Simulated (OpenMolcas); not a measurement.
**Single-point calculation, with input and output: CH3AlF2O (part 1 of 2)**

- system: CH3AlF2O, SMILES C[O][Al]([F])[F]
- method: MP2/6-31G*, RHF (OpenMolcas 26.06)

The geometry comes from this level: PBE0-D4/def2-TZVP.

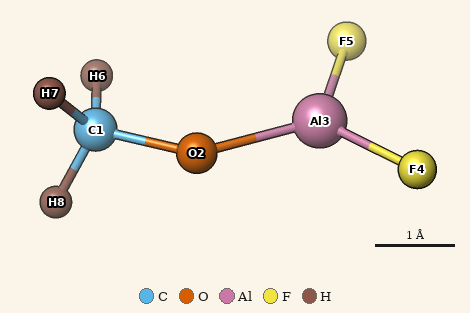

The input geometry (ball-and-stick view, seen at a tilt; atoms are numbered from 1 in the order of the input). Sticks mark near contacts. Bond lengths as drawn: Al–F 1.63 to 1.64 Å, Al–O 1.66 Å, C–H 1.09 to 1.10 Å and C–O 1.40 Å.

Key numbers:

| quantity | value |
| --- | --- |
| outcome | converged |
| total energy | −556.150348 hartree |
| SCF energy | −555.450534 hartree |
| MP2 energy | −556.150348 hartree |
| correlation energy | −0.699814 hartree |
| basis functions | 80 |
| HOMO of the SCF reference | −12.56 eV |
| LUMO of the SCF reference | 2.32 eV |
| hardware | 1 thread of Arm Neoverse V1, 24 GiB of memory available, shared host |
| wall time | 6 s |
| peak memory | 0.45 GiB |

Input:
```
&GATEWAY
 BasLib
 $CurrDir
 Coord
 8
 angstrom
 C       -0.239000       0.900700       0.881500
 O       -0.459800      -0.316300       0.222600
 Al       0.227600      -1.156300      -1.035300
 F       -0.392600      -2.602700      -1.474500
 F        1.520300      -0.581200      -1.861800
 H        0.609600       1.454200       0.465200
 H       -0.042800       0.715700       1.941600
 H       -1.131100       1.528900       0.804800
 Basis
 6-31Gs
 Group
 NoSym

&SEWARD

&SCF
 Thresholds
 1e-10 1e-07 1e-07 1e-05
 PrOrbitals
 1 2

&MBPT2
 Frozen
 9
```

Launch command:
```bash
export MOLCAS_MEM=1860
pymolcas job.inp > job.log
```

The program's output:
```
--- Start Module: gateway ---

                                              &GATEWAY

                       available to each process: 1.9 GB of memory, 1 thread

 Basis Set     1 Label: C.6-31GS
 Basis set is read from library:.
 basistype.tbl is not found

 Basis Set     2 Label: O.6-31GS
 Basis set is read from library:.
 basistype.tbl is not found

 Basis Set     3 Label: AL.6-31GS
 Basis set is read from library:.
 basistype.tbl is not found

 Basis Set     4 Label: F.6-31GS
 Basis set is read from library:.
 basistype.tbl is not found

 Basis Set     5 Label: H.6-31GS
 Basis set is read from library:.
 basistype.tbl is not found

++    Symmetry information:
      ---------------------

                    Character Table for C1

                             E
                    a        1  x, y, xy, Rz, z, xz, Ry, yz, Rx, I
--

++    Basis set information:
      ----------------------

      Basis set label: C.6-31GS.........

      Electronic valence basis set:
      ------------------
      Associated Effective Charge   6.000000 au
      Associated Actual Charge      6.000000 au
      Nuclear Model: Point charge

      Shell  nPrim  nBasis  Cartesian Spherical Contaminant
         s      10       3        X
         p       4       2        X
         d       1       1                 X

      Basis set label: O.6-31GS.........

      Electronic valence basis set:
      ------------------
      Associated Effective Charge   8.000000 au
      Associated Actual Charge      8.000000 au
      Nuclear Model: Point charge

      Shell  nPrim  nBasis  Cartesian Spherical Contaminant
         s      10       3        X
         p       4       2        X
         d       1       1                 X

      Basis set label: AL.6-31GS.........

      Electronic valence basis set:
      ------------------
      Associated Effective Charge  13.000000 au
      Associated Actual Charge     13.000000 au
      Nuclear Model: Point charge

      Shell  nPrim  nBasis  Cartesian Spherical Contaminant
         s      16       4        X
         p      10       3        X
         d       1       1                 X

      Basis set label: F.6-31GS.........

      Electronic valence basis set:
      ------------------
      Associated Effective Charge   9.000000 au
      Associated Actual Charge      9.000000 au
      Nuclear Model: Point charge

      Shell  nPrim  nBasis  Cartesian Spherical Contaminant
         s      10       3        X
         p       4       2        X
         d       1       1                 X

      Basis set label: H.6-31GS.........

      Electronic valence basis set:
      ------------------
      Associated Effective Charge   1.000000 au
      Associated Actual Charge      1.000000 au
      Nuclear Model: Point charge

      Shell  nPrim  nBasis  Cartesian Spherical Contaminant
         s       4       2        X
--

++    Molecular structure info:
      -------------------------

                    ************************************************
                    **** Cartesian Coordinates / bohr, angstrom ****
                    ************************************************

     Center  Label                x              y              z                     x              y              z
        1      C1              -0.451645       1.702076       1.665794             -0.239000       0.900700       0.881500
        2      O2              -0.868896      -0.597720       0.420653             -0.459800      -0.316300       0.222600
        3      AL3              0.430102      -2.185090      -1.956433              0.227600      -1.156300      -1.035300
        4      F4              -0.741906      -4.918390      -2.786401             -0.392600      -2.602700      -1.474500
        5      F5               2.872951      -1.098309      -3.518292              1.520300      -0.581200      -1.861800
        6      H6               1.151977       2.748040       0.879101              0.609600       1.454200       0.465200
        7      H7              -0.080880       1.352477       3.669092             -0.042800       0.715700       1.941600
        8      H8              -2.137469       2.889202       1.520852             -1.131100       1.528900       0.804800

                    ***************************************
                    *    InterNuclear Distances / bohr    *
                    ***************************************

               1 C1            2 O2            3 AL3           4 F4            5 F5            6 H6
    1 C1       0.000000
    2 O2       2.648309        0.000000
    3 AL3      5.385914        3.139694        0.000000
    4 F4       7.983537        5.382333        3.087617        0.000000
    5 F5       6.765341        5.455941        3.096451        5.309979        0.000000
    6 H6       2.069910        3.935507        5.735602        8.706138        6.090420        0.000000
    7 H7       2.067097        3.869961        6.664985        9.024086        8.148004        3.354338
    8 H8       2.066950        3.870187        6.665762        9.025437        8.148467        3.354434

               7 H7            8 H8
    7 H7       0.000000
    8 H8       3.347539        0.000000

                    *******************************************
                    *    InterNuclear Distances / angstrom    *
                    *******************************************

               1 C1            2 O2            3 AL3           4 F4            5 F5            6 H6
    1 C1       0.000000
    2 O2       1.401425        0.000000
    3 AL3      2.850103        1.661455        0.000000
    4 F4       4.224706        2.848208        1.633896        0.000000
    5 F5       3.580064        2.887160        1.638571        2.809920        0.000000
    6 H6       1.095349        2.082580        3.035150        4.607090        3.222911        0.000000
    7 H7       1.093861        2.047895        3.526958        4.775341        4.311738        1.775039
    8 H8       1.093783        2.048015        3.527369        4.776056        4.311983        1.775090

               7 H7            8 H8
    7 H7       0.000000
    8 H8       1.771442        0.000000

                    **************************************
                    *    Valence Bond Angles / degree    *
                    **************************************
                          Atom centers                 Phi
                      2 O2       1 C1       6 H6       112.47
                      2 O2       1 C1       7 H7       109.70
                      2 O2       1 C1       8 H8       109.71
                      6 H6       1 C1       7 H7       108.35
                      6 H6       1 C1       8 H8       108.36
                      7 H7       1 C1       8 H8       108.14
--

            Nuclear Potential Energy            226.63205664 au

--- Stop Module: gateway /rc=_RC_ALL_IS_WELL_ ---

--- Start Module: seward ---

                                              &SEWARD

                       available to each process: 1.9 GB of memory, 1 thread

               SEWARD will generate:
                  Multipole Moment integrals up to order  2
                  Kinetic Energy integrals
                  Nuclear Attraction integrals (point charge)
                  One-Electron Hamiltonian integrals
                  Velocity integrals
                  Orbital angular momentum around (  0.3302  -1.6183  -1.4556 )
                  Velocity quadrupole around (  0.3302  -1.6183  -1.4556 )
                  Two-Electron Repulsion integrals

                   Integrals are discarded if absolute value <: 1.00E-14
                   Integral cutoff threshold is set to       <: 1.00E-16

            Nuclear Potential Energy            226.63205664 au

      Basis set specifications :
      Symmetry species         a
      Basis functions           80

--- Stop Module: seward /rc=_RC_ALL_IS_WELL_ ---
--- Module seward spent 2 seconds ---

--- Start Module: scf ---

                                                &SCF

                       available to each process: 1.9 GB of memory, 1 thread

++    Input section:
      --------------

      Header of the integral files:

      Cartesian coordinates in angstrom:
      -----------------------------------------------------
      No.  Label        X            Y            Z
      -----------------------------------------------------
       1   C1        -0.23900000   0.90070000   0.88150000
       2   O2        -0.45980000  -0.31630000   0.22260000
       3   AL3        0.22760000  -1.15630000  -1.03530000
       4   F4        -0.39260000  -2.60270000  -1.47450000
       5   F5         1.52030000  -0.58120000  -1.86180000
       6   H6         0.60960000   1.45420000   0.46520000
       7   H7        -0.04280000   0.71570000   1.94160000
       8   H8        -1.13110000   1.52890000   0.80480000
      -----------------------------------------------------
      Nuclear repulsion energy =  226.63205664
--

++    Orbital specifications:
      -----------------------

      Symmetry species               1
                                     a
      Frozen orbitals                0
      Occupied orbitals             24
      Secondary orbitals            56
      Deleted orbitals               0
      Total number of orbitals      80
      Number of basis functions     80
--

      Molecular charge                           0.000

++    Optimization specifications:
      ----------------------------

      SCF Algorithm: Conventional
      Minimized density differences are used
      Number of density matrices in core                 5
      Maximum number of NDDO SCF iterations            400
      Maximum number of HF SCF iterations              400
      Threshold for SCF energy change             1.00E-10
      Threshold for density matrix                1.00E-07
      Threshold for Fock matrix                   1.00E-07
      Threshold for linear dependence             1.00E-09
      Threshold at which DIIS is turned on        1.50E-01
      Maximum depth in the DIIS procedure                5
      Maximum depth in the BFGS Hessian update          30
      Threshold at which QNR/C2DIIS is turned on  7.50E-02
      Threshold for Norm(delta) (QNR/C2DIIS)      1.00E-05
      All orbitals punched on: SCFORB
--

      Input vectors read from INPORB
      Orbital file label: *Guess orbitals

++ Convergence information
                                   SCF        iterations: Energy and convergence statistics

Iter     Tot. SCF        One-elec.       Two-elec.     Energy      Max Dij or  Max Fij      DNorm      TNorm      AccCon     Time
         Energy          Energy          Energy        Change      Delta Norm                                                in Sec.
   1  -554.998877563 -1224.883114208   443.252180007   0.00E+00    1.68E-01*   1.37E-01*    8.56E+00   1.60E+02   None         0.
   2  -555.372156285 -1222.862724986   440.858512062  -3.73E-01*   9.03E-02*   7.06E-02*    1.86E+00   1.60E+02   EDIIS        0.
   3  -555.424757283 -1226.434569823   444.377755901  -5.26E-02*   1.34E-02*   3.01E-02*    5.42E-01   1.60E+02   c2DIIS       0.
   4  -555.450240956 -1224.846689035   442.764391440  -2.55E-02*   9.61E-03*   3.90E-03*    9.39E-02   1.60E+02   QNRc2DIIS    0.
   5  -555.450482923 -1224.999988133   442.917448571  -2.42E-04*   5.05E-03*   2.28E-03*    3.18E-02   1.60E+02   QNRc2DIIS    0.
   6  -555.450531298 -1224.951785455   442.869197518  -4.84E-05*   8.44E-04*   2.88E-04*    9.15E-03   1.60E+02   QNRc2DIIS    0.
   7  -555.450533182 -1224.949353731   442.866763911  -1.88E-06*   3.43E-04*   1.27E-04*    2.25E-03   1.60E+02   QNRc2DIIS    0.
   8  -555.450533491 -1224.950710403   442.868120274  -3.09E-07*   9.42E-05*   2.05E-05*    8.96E-04   1.60E+02   QNRc2DIIS    0.
   9  -555.450533505 -1224.950860465   442.868270321  -1.44E-08*   2.31E-05*   7.75E-06*    2.05E-04   1.60E+02   QNRc2DIIS    0.
  10  -555.450533506 -1224.951064986   442.868474841  -1.03E-09*   6.11E-06    3.82E-06*    2.80E-05   1.60E+02   QNRc2DIIS    0.
  11  -555.450533506 -1224.950983307   442.868393162  -1.31E-10*   1.02E-06    4.58E-07*    1.11E-04   1.60E+02   QNRc2DIIS    0.
  12  -555.450533506 -1224.950991254   442.868401108  -6.37E-12    4.66E-07    1.16E-07*    1.42E-03   1.60E+02   QNRc2DIIS    0.
  13  -555.450533506 -1224.950988937   442.868398792   3.41E-12*   1.39E-07    3.59E-08     2.45E-03   1.60E+02   QNRc2DIIS    0.
  14  -555.450533506 -1224.950989068   442.868398923  -6.82E-13    2.45E-08    5.54E-09     1.46E-03   1.60E+02   QNRc2DIIS    0.

       Convergence after  14 Iterations
--

 *****************************************************************************************************************************
 *                                             SCF/KS-DFT Program, Final results                                             *
 *                                                       Final Results                                                       *
 *****************************************************************************************************************************

::    Total SCF energy                               -555.4505335065
      One-electron energy                           -1224.9509890681
      Two-electron energy                             442.8683989230
      Nuclear repulsion energy                        226.6320566387
      Kinetic energy (interpolated)                   555.3344502291
      Virial theorem                                    1.0002090331
      Total spin, S(S+1)                                0.0000000000
      Total spin, S                                     0.0000000000
      Max non-diagonal density matrix element           0.0000000287
      Max non-diagonal Fock matrix element              0.0000000024

      All orbitals with orbital energies smaller than  E(LUMO)+0.5 are printed

++    Molecular orbitals:
      -------------------

      Title: SCF orbitals

      Molecular orbitals for symmetry species 1: a
```
